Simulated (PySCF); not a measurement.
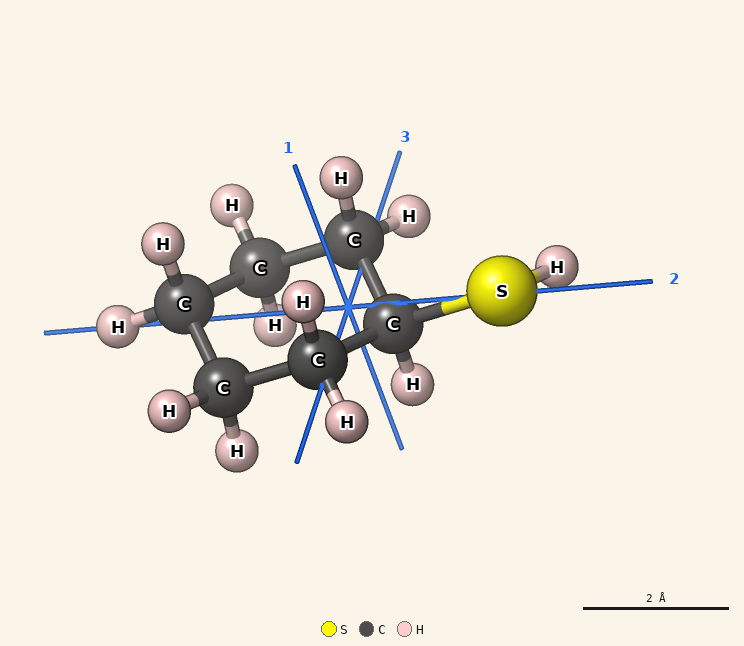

The three principal axes of inertia are drawn and numbered. Depth is shown by fading: the farther an atom, the more it takes the colour of the background. The computed structure is the end point of a PBE0-D3(BJ)/def2-SVP optimisation. No frequency run is at hand to confirm it as a minimum. Masses are those of the most abundant isotopes; constants are for the rigid equilibrium geometry.

Q: Which line is the a axis (least moment of inertia), which b and which c?

A: a is line 2, b is line 3, c is line 1; the moments are 119, 358, 445 u Å².

Q: Classify the rotor and give the rotational constants (GHz).

A: An asymmetric top (C1): A = 4.25, B = 1.41, C = 1.13 GHz. Ray's parameter κ is −0.82, nearer the prolate limit.

Timing: the PBE0-D3(BJ)/def2-SVP geometry optimisation behind this (19 atoms in its input) took 39 s of wall time on one thread (processor not recorded).
